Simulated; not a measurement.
**Geometry relaxation, with input and output: Ag2Bi (part 1 of 2)**

- system: Ag2Bi (I4/mmm, 3 atoms in the cell)
- method: DFT PBE, scalar-relativistic, plane waves, PAW, no spin polarisation

The structure was built on a prototype by a generator; it need not be a known phase. It belongs to a series of runs on one base structure; here: Gd -> Bi on all its sites, cell and atoms relaxed. Figures and captions count atoms from 1; the log counts them from 0 in places.

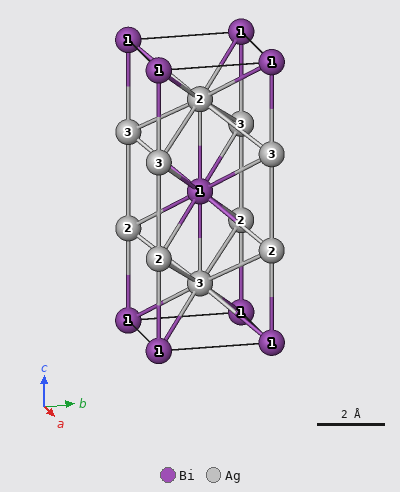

**Figure 1.** The input geometry (ball-and-stick view of the cell 2 times as large as that of the calculation, set on its symmetry axes, seen slightly off an axis; atoms are numbered from 1 in the order of the input). An atom can appear more than once, as a periodic image.

**The input**
```yaml
crystal:
  lattice:
    - [-1.7575825207, 1.7575825207, 4.378828881]
    - [1.7575825207, -1.7575825207, 4.378828881]
    - [1.7575825207, 1.7575825207, -4.378828881]
  atoms:
    - { symbol: Bi, position: [0.0, 0.0, 0.0] }
    - { symbol: Ag, position: [0.3283195761, 0.3283195761, 0.0] }
    - { symbol: Ag, position: [0.6716804239, 0.6716804239, 0.0] }
basis:
  ecutwfc: 420
kpoints:
  mp_grid: { grid: [8, 8, 8] }
hamiltonian:
  xc: pbe
scf:
  occupations: { method: gaussian, width: 0.1 }
output:
  forces: true
  stress: true
  eigenvalues: true
relax:
  adjacent_minimum: "off"
  f_tol: 0.05
  max_steps: 50
  cell: { stress_tol: 0.5 }
```

Run as:
```bash
dft run input.yaml --threads 8 --pin off --max-ram 14336MiB --backend cpu --events-out ev --progress --plain --runs-dir out
```

**Log**
```
basis.fft_grid_basis auto: the FFT boxes are laid along the combinations [[1, 0, 1], [0, 1, 1], [0, 0, 1]] of the cell's own vectors, 3.515, 3.515 and 5.035 Å long. The dense box has 24×24×36 points. Along the cell's own vectors, as sized, it would have 36×36×36, 2.25 times as many. Of the 16 symmetry operations that the crystal satisfies within crystal.symmetry.tolerance (time reversal apart; of a slab, those that keep its plane) the dense box along the cell's own vectors carries 16, and the one as laid loses 12 of those. basis.fft_grid_basis: typed keeps the cell's own vectors: state it where this run's energies or levels are differenced outside the engine with another run's, or held beside a run that keeps those vectors.
Engine: dft, aarch64-unknown-linux-gnu
Pseudopotentials: kind: paw
Pseudopotential: Bi, paw, valence charge 15, recommended cutoff 420 eV (normal), Bi.paw
Pseudopotential: Ag, paw, valence charge 19, recommended cutoff 420 eV (normal), Ag.paw
Functional definition: PBE
  parameter kappa = 0.804
  parameter beta = 0.06672455060314922
  exchange = pbe_x(kappa = kappa, mu = beta*pi^2/3)
  correlation = pbe_c(beta = beta)
Crystal: 3 atoms, lattice volume = 54.106 Å³
Basis set: ecut = 420 eV, 1055 PW (Γ), FFT grids on a1+a3, a2+a3, a3, exchange–correlation on 48×48×72 points (8 copies of the dense FFT grid, shifted against one another)
Bands: 32, of which v1, the nominal top of the filled ones, is band 27 counted from 1 (26 counted from 0)
Symmetry: 16 space group operations
Space group: I4/mmm (ITA 139), of the structure as read, at distance tolerance 3.8e-5 Å
k-points: 59 of 512
Non-local potential: Bi, projectors of the file, l = 0: 2, l = 1: 2, l = 2: 2, l = 3: 2
Non-local potential: Ag, projectors of the file, l = 0: 3, l = 1: 2, l = 2: 2, l = 3: 1
PAW form: soft (Blöchl's): semilocal exchange-correlation on the pseudo side does not see the compensation charge
PAW one-centre angular grid: Bi, 590 points (default); XC on 64 Gauss nodes
PAW one-centre angular grid: Ag, 590 points (default); XC on 64 Gauss nodes
Initial density: superposition of atomic densities (neutral atoms: chi_scale 0, normalization atom), corrected by the library's trained network
Initial wavefunctions: pseudopotential atomic-orbital guess
Functional: x = pbe(κ = 0.804, μ = 0.2195149727645171), c = pbe(β = 0.06672455060314922)
SCF iter   1: F=—  HF=-27576.489351 eV  |F-HF|=—  |Δ(HF+E_count)|=         —  Δρ=1.50e-3  dr2=1.05e-3  ethr=1.77e-3  ⟨swp⟩=6.0  Hψ=6897  notcnv=0
preconditioner: auto → Kerker (q_TF=auto, 2.719 Å⁻¹)  [metal: Δε(μ)=0.018 eV  Ē_g=15.398 eV  σ=0.100 eV  W_gap=0.10  n_scr=14 (ndim 8)  ℏωp=30.7 eV  f_vac=0.000  D(μ)=1.31/eV (n_scr^D=10)]
SCF iter   2: F=—  HF=-27576.490763 eV  |F-HF|=—  |Δ(HF+E_count)|=   1.41e-3  Δρ=8.54e-4  dr2=3.76e-4  ethr=1.99e-6  ⟨swp⟩=3.2  Hψ=4551  notcnv=0
SCF iter   3: F=—  HF=-27576.490801 eV  |F-HF|=—  |Δ(HF+E_count)|=   3.75e-5  Δρ=2.22e-4  dr2=2.70e-5  ethr=7.10e-7  ⟨swp⟩=2.0  Hψ=2595  notcnv=0
SCF iter   4: F=—  HF=-27576.490790 eV  |F-HF|=—  |Δ(HF+E_count)|=   1.08e-5  Δρ=7.43e-5  dr2=3.25e-6  ethr=5.10e-8  ⟨swp⟩=2.1  Hψ=2614  notcnv=0
SCF iter   5: F=—  HF=-27576.490789 eV  |F-HF|=—  |Δ(HF+E_count)|=   5.78e-7  Δρ=2.26e-5  dr2=2.14e-7  ethr=6.13e-9  ⟨swp⟩=2.0  Hψ=2563  notcnv=0
SCF iter   6: F=-27576.490789 eV  HF=-27576.490789 eV  |F-HF|=9.40e-9  |Δ(HF+E_count)|=   1.44e-8  Δρ=6.21e-6  dr2=2.12e-8  ethr=1.89e-10  ⟨swp⟩=7.9  Hψ=8327  notcnv=0
SCF 1 converged in 6 iterations: F = -27576.490789 eV  dr2 = 2.12e-8
  greatest PAW one-centre occupation: 1.000 electrons in one spin orbital (limit 2), on the Ag atom at site 2 (counted from 0), in its partial waves of l = 0
relax step   1: F+E_penalty+E_count = -27576.49078948 eV  Δ(F+E_penalty+E_count) = +0.000e0 eV  max|allowed force component| = 1.712e-1 eV/Å  Δτ_max = 0.0000 Å  P = +26.115 GPa  Ω = 54.106 Å³  (6 SCF iters, dr2 threshold 1.00e-7 eV, accepted)
Crystal: 3 atoms, lattice volume = 61.886 Å³
Basis set: ecut = 420 eV, 1211 PW (Γ), FFT grids on a1+a3, a2+a3, a3, exchange–correlation on 48×48×72 points (8 copies of the dense FFT grid, shifted against one another)
Initial density: handed on by an earlier stage of this run
Initial wavefunctions: those handed on with the density
iter 1 solved again at ethr=2.53e-4 eV; its pass at ethr=3.10e-3 eV (dr2=1.34e-1 eV) is discarded
SCF iter   1: F=—  HF=-27577.278587 eV  |F-HF|=—  |Δ(HF+E_count)|=         —  Δρ=1.17e-2  dr2=1.32e-1  ethr=2.53e-4  ⟨swp⟩=1.0  Hψ=10744  notcnv=0
preconditioner: auto → Kerker (q_TF=auto, 2.659 Å⁻¹)  [metal: Δε(μ)=0.059 eV  Ē_g=14.585 eV  σ=0.100 eV  W_gap=0.32  n_scr=14 (ndim 8)  ℏωp=28.7 eV  f_vac=0.000  D(μ)=1.11/eV (n_scr^D=2)]
SCF iter   2: F=—  HF=-27577.248249 eV  |F-HF|=—  |Δ(HF+E_count)|=   3.03e-2  Δρ=4.64e-3  dr2=2.07e-2  ethr=2.48e-4  ⟨swp⟩=2.0  Hψ=2729  notcnv=0
SCF iter   3: F=—  HF=-27577.243146 eV  |F-HF|=—  |Δ(HF+E_count)|=   5.10e-3  Δρ=2.12e-3  dr2=3.76e-3  ethr=3.91e-5  ⟨swp⟩=1.1  Hψ=2029  notcnv=0
SCF iter   4: F=—  HF=-27577.242410 eV  |F-HF|=—  |Δ(HF+E_count)|=   7.36e-4  Δρ=4.29e-4  dr2=9.04e-5  ethr=7.10e-6  ⟨swp⟩=2.2  Hψ=2756  notcnv=0
SCF iter   5: F=—  HF=-27577.242412 eV  |F-HF|=—  |Δ(HF+E_count)|=   2.18e-6  Δρ=1.15e-4  dr2=1.05e-5  ethr=1.71e-7  ⟨swp⟩=2.0  Hψ=3222  notcnv=0
SCF iter   6: F=—  HF=-27577.242411 eV  |F-HF|=—  |Δ(HF+E_count)|=   1.46e-6  Δρ=2.01e-5  dr2=4.18e-7  ethr=1.98e-8  ⟨swp⟩=2.0  Hψ=2518  notcnv=0
SCF iter   7: F=-27577.242411 eV  HF=-27577.242411 eV  |F-HF|=2.39e-8  |Δ(HF+E_count)|=   4.11e-8  Δρ=7.82e-6  dr2=4.85e-8  ethr=5.66e-10  ⟨swp⟩=8.0  Hψ=8047  notcnv=0
SCF 2 converged in 7 iterations: F = -27577.242411 eV  dr2 = 4.85e-8
relax step   2: F+E_penalty+E_count = -27577.24241059 eV  Δ(F+E_penalty+E_count) = -7.516e-1 eV  max|allowed force component| = 5.377e-2 eV/Å  Δτ_max = 0.0191 Å  P = +7.052 GPa  Ω = 61.886 Å³  energy of the carried Pulay correction = -3.168e-3 eV  (7 SCF iters, dr2 threshold 3.00e-7 eV, accepted)
Crystal: 3 atoms, lattice volume = 65.346 Å³
Basis set: ecut = 420 eV, 1283 PW (Γ), FFT grids on a1+a3, a2+a3, a3, exchange–correlation on 48×48×72 points (8 copies of the dense FFT grid, shifted against one another)
iter 1 solved again at ethr=3.80e-5 eV; its pass at ethr=3.10e-3 eV (dr2=2.01e-2 eV) is discarded
SCF iter   1: F=—  HF=-27577.348605 eV  |F-HF|=—  |Δ(HF+E_count)|=         —  Δρ=4.48e-3  dr2=2.03e-2  ethr=3.80e-5  ⟨swp⟩=1.2  Hψ=8995  notcnv=0
preconditioner: auto → Kerker (q_TF=auto, 2.635 Å⁻¹)  [metal: Δε(μ)=0.017 eV  Ē_g=14.214 eV  σ=0.100 eV  W_gap=0.10  n_scr=22 (ndim 8)  ℏωp=27.9 eV  f_vac=0.000  D(μ)=1.11/eV (n_scr^D=2)]
SCF iter   2: F=—  HF=-27577.344099 eV  |F-HF|=—  |Δ(HF+E_count)|=   4.51e-3  Δρ=1.71e-3  dr2=3.10e-3  ethr=3.80e-5  ⟨swp⟩=2.3  Hψ=2493  notcnv=0
SCF iter   3: F=—  HF=-27577.343370 eV  |F-HF|=—  |Δ(HF+E_count)|=   7.28e-4  Δρ=7.94e-4  dr2=5.74e-4  ethr=5.85e-6  ⟨swp⟩=1.5  Hψ=1951  notcnv=0
SCF iter   4: F=—  HF=-27577.343265 eV  |F-HF|=—  |Δ(HF+E_count)|=   1.05e-4  Δρ=1.60e-4  dr2=1.62e-5  ethr=1.08e-6  ⟨swp⟩=2.4  Hψ=2812  notcnv=0
SCF iter   5: F=—  HF=-27577.343253 eV  |F-HF|=—  |Δ(HF+E_count)|=   1.27e-5  Δρ=4.69e-5  dr2=2.00e-6  ethr=3.06e-8  ⟨swp⟩=2.0  Hψ=2649  notcnv=0
SCF iter   6: F=-27577.343252 eV  HF=-27577.343252 eV  |F-HF|=6.07e-8  |Δ(HF+E_count)|=   3.14e-7  Δρ=8.86e-6  dr2=1.15e-7  ethr=5.66e-10  ⟨swp⟩=6.5  Hψ=8629  notcnv=0
SCF 3 converged in 6 iterations: F = -27577.343252 eV  dr2 = 1.15e-7
relax step   3: F+E_penalty+E_count = -27577.34325241 eV  Δ(F+E_penalty+E_count) = -1.008e-1 eV  max|allowed force component| = 5.035e-2 eV/Å  Δτ_max = 0.0111 Å  P = +2.050 GPa  Ω = 65.346 Å³  energy of the carried Pulay correction = -4.445e-3 eV  (6 SCF iters, dr2 threshold 3.00e-7 eV, accepted)
Crystal: 3 atoms, lattice volume = 66.560 Å³
Basis set: ecut = 420 eV, 1301 PW (Γ), FFT grids on a1+a3, a2+a3, a3, exchange–correlation on 48×48×72 points (8 copies of the dense FFT grid, shifted against one another)
iter 1 solved again at ethr=6.20e-6 eV; its pass at ethr=3.10e-3 eV (dr2=3.29e-3 eV) is discarded
SCF iter   1: F=—  HF=-27577.363837 eV  |F-HF|=—  |Δ(HF+E_count)|=         —  Δρ=1.78e-3  dr2=3.30e-3  ethr=6.20e-6  ⟨swp⟩=1.2  Hψ=10176  notcnv=0
preconditioner: auto → Kerker (q_TF=auto, 2.627 Å⁻¹)  [metal: Δε(μ)=0.020 eV  Ē_g=14.093 eV  σ=0.100 eV  W_gap=0.11  n_scr=24 (ndim 8)  ℏωp=27.7 eV  f_vac=0.000  D(μ)=1.22/eV (n_scr^D=10)]
SCF iter   2: F=—  HF=-27577.363264 eV  |F-HF|=—  |Δ(HF+E_count)|=   5.73e-4  Δρ=8.83e-4  dr2=8.62e-4  ethr=6.20e-6  ⟨swp⟩=2.3  Hψ=2534  notcnv=0
SCF iter   3: F=—  HF=-27577.363115 eV  |F-HF|=—  |Δ(HF+E_count)|=   1.49e-4  Δρ=3.69e-4  dr2=2.10e-4  ethr=1.63e-6  ⟨swp⟩=1.0  Hψ=1889  notcnv=0
SCF iter   4: F=—  HF=-27577.363059 eV  |F-HF|=—  |Δ(HF+E_count)|=   5.63e-5  Δρ=1.01e-4  dr2=1.54e-5  ethr=3.96e-7  ⟨swp⟩=2.0  Hψ=2097  notcnv=0
SCF iter   5: F=—  HF=-27577.363056 eV  |F-HF|=—  |Δ(HF+E_count)|=   3.26e-6  Δρ=3.96e-5  dr2=9.78e-7  ethr=2.90e-8  ⟨swp⟩=2.0  Hψ=2630  notcnv=0
SCF iter   6: F=-27577.363056 eV  HF=-27577.363056 eV  |F-HF|=2.94e-8  |Δ(HF+E_count)|=   1.51e-7  Δρ=8.97e-6  dr2=5.71e-8  ethr=5.66e-10  ⟨swp⟩=6.0  Hψ=8040  notcnv=0
SCF 4 converged in 6 iterations: F = -27577.363056 eV  dr2 = 5.71e-8
relax step   4: F+E_penalty+E_count = -27577.36305552 eV  Δ(F+E_penalty+E_count) = -1.980e-2 eV  max|allowed force component| = 3.222e-2 eV/Å  Δτ_max = 0.0216 Å  P = +0.573 GPa  Ω = 66.560 Å³  energy of the carried Pulay correction = -4.877e-3 eV  (6 SCF iters, dr2 threshold 3.00e-7 eV, accepted)
Crystal: 3 atoms, lattice volume = 68.033 Å³
Basis set: ecut = 420 eV, 1325 PW (Γ), FFT grids on a1+a3, a2+a3, a3, exchange–correlation on 48×48×72 points (8 copies of the dense FFT grid, shifted against one another)
iter 1 solved again at ethr=1.43e-5 eV; its pass at ethr=3.10e-3 eV (dr2=7.58e-3 eV) is discarded
SCF iter   1: F=—  HF=-27577.384434 eV  |F-HF|=—  |Δ(HF+E_count)|=         —  Δρ=2.78e-3  dr2=7.45e-3  ethr=1.43e-5  ⟨swp⟩=2.1  Hψ=10081  notcnv=0
preconditioner: auto → Kerker (q_TF=auto, 2.617 Å⁻¹)  [metal: Δε(μ)=0.084 eV  Ē_g=13.968 eV  σ=0.100 eV  W_gap=0.38  n_scr=24 (ndim 8)  ℏωp=27.4 eV  f_vac=0.000  D(μ)=0.74/eV (n_scr^D=2)]
SCF iter   2: F=—  HF=-27577.383503 eV  |F-HF|=—  |Δ(HF+E_count)|=   9.31e-4  Δρ=1.64e-3  dr2=2.78e-3  ethr=1.41e-5  ⟨swp⟩=1.0  Hψ=1888  notcnv=0
SCF iter   3: F=—  HF=-27577.383143 eV  |F-HF|=—  |Δ(HF+E_count)|=   3.60e-4  Δρ=6.37e-4  dr2=6.34e-4  ethr=5.24e-6  ⟨swp⟩=1.3  Hψ=1910  notcnv=0
SCF iter   4: F=—  HF=-27577.383049 eV  |F-HF|=—  |Δ(HF+E_count)|=   9.39e-5  Δρ=2.24e-4  dr2=7.29e-5  ethr=1.20e-6  ⟨swp⟩=2.0  Hψ=2510  notcnv=0
SCF iter   5: F=—  HF=-27577.382996 eV  |F-HF|=—  |Δ(HF+E_count)|=   5.25e-5  Δρ=7.60e-5  dr2=4.40e-6  ethr=1.37e-7  ⟨swp⟩=2.0  Hψ=2615  notcnv=0
SCF iter   6: F=-27577.382995 eV  HF=-27577.382996 eV  |F-HF|=6.40e-8  |Δ(HF+E_count)|=   9.80e-7  Δρ=1.43e-5  dr2=1.70e-7  ethr=5.66e-10  ⟨swp⟩=4.0  Hψ=8813  notcnv=0
SCF 5 converged in 6 iterations: F = -27577.382995 eV  dr2 = 1.70e-7
relax step   5: F+E_penalty+E_count = -27577.38299545 eV  Δ(F+E_penalty+E_count) = -1.994e-2 eV  max|allowed force component| = 1.140e-2 eV/Å  Δτ_max = 0.0487 Å  P = -1.153 GPa  Ω = 68.033 Å³  energy of the carried Pulay correction = -5.388e-3 eV  (6 SCF iters, dr2 threshold 3.00e-7 eV, accepted)
Crystal: 3 atoms, lattice volume = 66.601 Å³
Basis set: ecut = 420 eV, 1309 PW (Γ), FFT grids on a1+a3, a2+a3, a3, exchange–correlation on 48×48×72 points (8 copies of the dense FFT grid, shifted against one another)
iter 1 solved again at ethr=4.41e-6 eV; its pass at ethr=3.10e-3 eV (dr2=2.34e-3 eV) is discarded
SCF iter   1: F=—  HF=-27577.390346 eV  |F-HF|=—  |Δ(HF+E_count)|=         —  Δρ=1.78e-3  dr2=2.33e-3  ethr=4.41e-6  ⟨swp⟩=1.2  Hψ=10004  notcnv=0
preconditioner: auto → Kerker (q_TF=auto, 2.626 Å⁻¹)  [metal: Δε(μ)=0.100 eV  Ē_g=14.069 eV  σ=0.100 eV  W_gap=0.48  n_scr=24 (ndim 8)  ℏωp=27.7 eV  f_vac=0.000  D(μ)=0.88/eV (n_scr^D=2)]
SCF iter   2: F=—  HF=-27577.389840 eV  |F-HF|=—  |Δ(HF+E_count)|=   5.06e-4  Δρ=7.14e-4  dr2=2.96e-4  ethr=4.40e-6  ⟨swp⟩=2.0  Hψ=2429  notcnv=0
SCF iter   3: F=—  HF=-27577.389745 eV  |F-HF|=—  |Δ(HF+E_count)|=   9.51e-5  Δρ=3.38e-4  dr2=6.87e-5  ethr=5.59e-7  ⟨swp⟩=1.2  Hψ=1899  notcnv=0
SCF iter   4: F=—  HF=-27577.389748 eV  |F-HF|=—  |Δ(HF+E_count)|=   2.75e-6  Δρ=7.98e-5  dr2=8.98e-6  ethr=1.30e-7  ⟨swp⟩=2.5  Hψ=3056  notcnv=0
SCF iter   5: F=—  HF=-27577.389747 eV  |F-HF|=—  |Δ(HF+E_count)|=   9.10e-7  Δρ=3.17e-5  dr2=7.12e-7  ethr=1.69e-8  ⟨swp⟩=2.0  Hψ=2521  notcnv=0
SCF iter   6: F=-27577.389746 eV  HF=-27577.389746 eV  |F-HF|=2.80e-8  |Δ(HF+E_count)|=   1.80e-7  Δρ=6.77e-6  dr2=4.23e-8  ethr=5.66e-10  ⟨swp⟩=5.5  Hψ=7198  notcnv=0
SCF 6 converged in 6 iterations: F = -27577.389746 eV  dr2 = 4.23e-8
relax step   6: F+E_penalty+E_count = -27577.38974640 eV  Δ(F+E_penalty+E_count) = -6.751e-3 eV  max|allowed force component| = 6.067e-2 eV/Å  Δτ_max = 0.0107 Å  P = +0.305 GPa  Ω = 66.601 Å³  energy of the carried Pulay correction = -4.891e-3 eV  (6 SCF iters, dr2 threshold 3.00e-7 eV, accepted)
Crystal: 3 atoms, lattice volume = 66.757 Å³
iter 1 solved again at ethr=8.35e-8 eV; its pass at ethr=3.10e-3 eV (dr2=4.43e-5 eV) is discarded
SCF iter   1: F=—  HF=-27577.390656 eV  |F-HF|=—  |Δ(HF+E_count)|=         —  Δρ=3.09e-4  dr2=5.45e-5  ethr=8.35e-8  ⟨swp⟩=2.9  Hψ=8699  notcnv=0
preconditioner: auto → Kerker (q_TF=auto, 2.625 Å⁻¹)  [metal: Δε(μ)=0.099 eV  Ē_g=14.070 eV  σ=0.100 eV  W_gap=0.49  n_scr=24 (ndim 8)  ℏωp=27.6 eV  f_vac=0.000  D(μ)=0.90/eV (n_scr^D=2)]
SCF iter   2: F=—  HF=-27577.390603 eV  |F-HF|=—  |Δ(HF+E_count)|=   5.22e-5  Δρ=1.57e-4  dr2=1.09e-5  ethr=8.35e-8  ⟨swp⟩=2.0  Hψ=2470  notcnv=0
SCF iter   3: F=—  HF=-27577.390602 eV  |F-HF|=—  |Δ(HF+E_count)|=   1.29e-6  Δρ=5.45e-5  dr2=1.82e-6  ethr=2.05e-8  ⟨swp⟩=2.1  Hψ=2434  notcnv=0
SCF iter   4: F=—  HF=-27577.390602 eV  |F-HF|=—  |Δ(HF+E_count)|=   1.17e-8  Δρ=1.54e-5  dr2=4.18e-7  ethr=3.43e-9  ⟨swp⟩=2.0  Hψ=2453  notcnv=0
SCF iter   5: F=-27577.390602 eV  HF=-27577.390602 eV  |F-HF|=2.79e-8  |Δ(HF+E_count)|=   6.88e-8  Δρ=4.80e-6  dr2=4.06e-8  ethr=5.66e-10  ⟨swp⟩=4.4  Hψ=6071  notcnv=0
SCF 7 converged in 5 iterations: F = -27577.390602 eV  dr2 = 4.06e-8
relax step   7: F+E_penalty+E_count = -27577.39060196 eV  Δ(F+E_penalty+E_count) = -8.556e-4 eV  max|allowed force component| = 2.887e-2 eV/Å  Δτ_max = 0.0065 Å  P = +0.063 GPa  Ω = 66.757 Å³  energy of the carried Pulay correction = -4.946e-3 eV  (5 SCF iters, dr2 threshold 3.00e-7 eV, accepted)
Basis set: ecut = 420 eV, 1309 PW (Γ), FFT grids on a1+a3, a2+a3, a3, exchange–correlation on 50×50×80 points (8 copies of the dense FFT grid, shifted against one another)
Initial wavefunctions: pseudopotential atomic-orbital guess (no wavefunctions were taken with the density)
iter 1 solved again at ethr=1.54e-7 eV; its pass at ethr=3.10e-3 eV (dr2=8.18e-5 eV) is discarded
SCF iter   1: F=—  HF=-27577.403433 eV  |F-HF|=—  |Δ(HF+E_count)|=         —  Δρ=1.45e-3  dr2=7.25e-5  ethr=1.54e-7  ⟨swp⟩=3.8  Hψ=11714  notcnv=0
preconditioner: auto → Kerker (q_TF=auto, 2.625 Å⁻¹)  [metal: Δε(μ)=0.100 eV  Ē_g=14.068 eV  σ=0.100 eV  W_gap=0.50  n_scr=24 (ndim 8)  ℏωp=27.6 eV  f_vac=0.000  D(μ)=0.90/eV (n_scr^D=2)]
SCF iter   2: F=—  HF=-27577.406479 eV  |F-HF|=—  |Δ(HF+E_count)|=   3.05e-3  Δρ=7.40e-4  dr2=1.92e-5  ethr=1.37e-7  ⟨swp⟩=2.0  Hψ=2600  notcnv=0
SCF iter   3: F=—  HF=-27577.407497 eV  |F-HF|=—  |Δ(HF+E_count)|=   1.02e-3  Δρ=1.54e-4  dr2=1.14e-6  ethr=3.62e-8  ⟨swp⟩=2.0  Hψ=2674  notcnv=0
SCF iter   4: F=—  HF=-27577.407534 eV  |F-HF|=—  |Δ(HF+E_count)|=   3.72e-5  Δρ=1.39e-5  dr2=3.99e-8  ethr=2.15e-9  ⟨swp⟩=2.0  Hψ=2731  notcnv=0
SCF iter   5: F=-27577.407534 eV  HF=-27577.407534 eV  |F-HF|=2.29e-10  |Δ(HF+E_count)|=   2.24e-7  Δρ=1.44e-6  dr2=1.58e-9  ethr=5.66e-12  ⟨swp⟩=3.5  Hψ=8277  notcnv=0
SCF 8 converged in 5 iterations: F = -27577.407534 eV  dr2 = 1.58e-9
```

Run time: the PBE cell relaxation behind this (3 atoms in its input) took 7 s (wall time) on 8 threads of Arm Neoverse V2, with a peak memory of 0.5 GiB. The host was shared, so the time is rough. The program was a development build.
